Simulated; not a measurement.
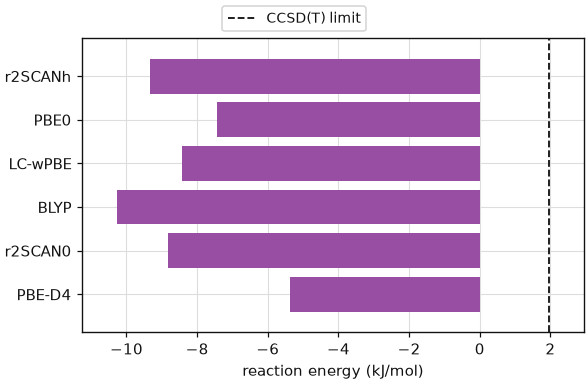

Electronic reaction energy of C₂H₄Cl₂ (CC(Cl)Cl) + H₂O (O) → C₂H₅ClO (CC(O)Cl) + HCl (Cl) (SMILES in brackets) at several levels (functionals in def2-TZVPP unless a basis is named), isolated molecules at PBE0-D4 triple-zeta geometries, minima by their frequencies, no zero-point or thermal terms. The line is frozen-core CCSD(T) at the basis limit (MP2 extrapolated from triple and quadruple zeta, plus CCSD(T) less MP2 in a smaller set). No dispersion term is added to r2SCANh, PBE0, LC-wPBE, BLYP and r2SCAN0. The limit lies 7.5 kJ/mol from CCSD(T)/def2-TZVPP, so the line itself is uncertain by a part of that.

What do zero-point energy and temperature add?

Answer. Zero-point change −2.0 kJ/mol; at 298.15 K and 1 bar the CCSD(T) limit plus thermal terms gives an enthalpy of reaction of −1.0 and a free energy of 1.5 kJ/mol (harmonic PBE0-D4 modes, ideal gas).

Give the values.

Answer.
| level | kJ/mol | less CCSD(T) limit |
| --- | --- | --- |
| r2SCANh | −9.3 | −11.3 |
| PBE0 | −7.4 | −9.4 |
| LC-wPBE | −8.4 | −10.4 |
| BLYP | −10.3 | −12.2 |
| r2SCAN0 | −8.8 | −10.8 |
| PBE-D4 | −5.4 | −7.3 |
| CCSD(T) limit | 2.0 | 0.0 |
